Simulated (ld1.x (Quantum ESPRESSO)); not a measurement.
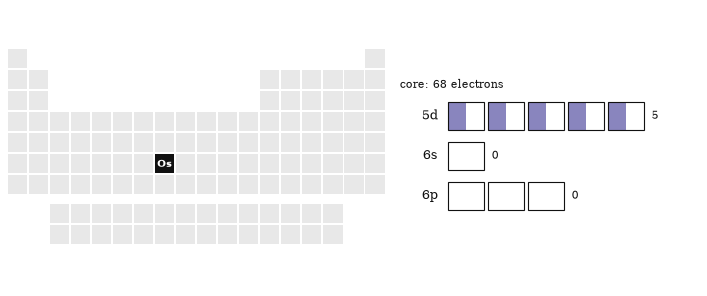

Figure 1. Left, the place of osmium in the periodic table; right, the valence shells of the reference configuration: a box for each of the 2l + 1 orbitals, shaded by the share of the shell that is filled, with the electron count at the right. The shells are those of the unaltered input.

Pseudopotential generation, with input and output: Os

- system: osmium (Os, Z = 76), core [Xe] 4f14, reference valence 5d5 6s0 6p0 (an ion of charge +3), valence charge 8. (This line and the method describe the unaltered input from which the odd one was made.)
- method: TM potential, PBE, scalar-relativistic, made with ld1.x (Quantum ESPRESSO) 7.5

### The input
```
 &input
   title='Os', zed=76., rel=1, dft='PBE', iswitch=3,
   config='[Xe] 4f14 5d5 6s0 6p0',
   nld=3, rlderiv=2.90, eminld=-5.0, emaxld=5.0, deld=0.02
 /
 &inputp
   pseudotype=2, tm=.true., lloc=2,
   nlcc=.true., new_core_ps=.true.,
   file_pseudopw='Os.UPF', file_wfcaegen='ae.wfc', file_wfcncgen='nc.wfc', file_beta='beta', file_chi='chi'
 /
3
6S  1  0   0.00   0.00  2.20  2.20  0.0
6P  2  1   0.00   0.00  2.65  2.65  0.0
5D  3  3   5.00   0.00  2.10  2.10  0.0
 &test
   configts(1)='5d5 6s0 6p0'
 /
```

Hardware: 1 CPU thread, shared host.

Run as:
```bash
ld1.x < Os.in > Os.out
```

### Output
```
     Program LD1 v.7.5

 %%%%%%%%%%%%%%%%%%%%%%%%%%%%%%%%%%%%%%%%%%%%%%%%%%%%%%%%%%%%%%%%%%%%%%%%%%%%%%
     Error in routine read_psconfig (3):
     ps-label wrong?
 %%%%%%%%%%%%%%%%%%%%%%%%%%%%%%%%%%%%%%%%%%%%%%%%%%%%%%%%%%%%%%%%%%%%%%%%%%%%%%

     stopping ...
```

### What the run reported

```
quantity                   value
 outcome  refused by the program
```

### Diagnosis

This input holds a deliberate fault: angular momentum of 5D typed wrongly. The generator stopped with the message “read_psconfig: ps-label wrong?”.

Run time: the calculation behind this lasted 0.01 s of wall time on one thread (processor not recorded).
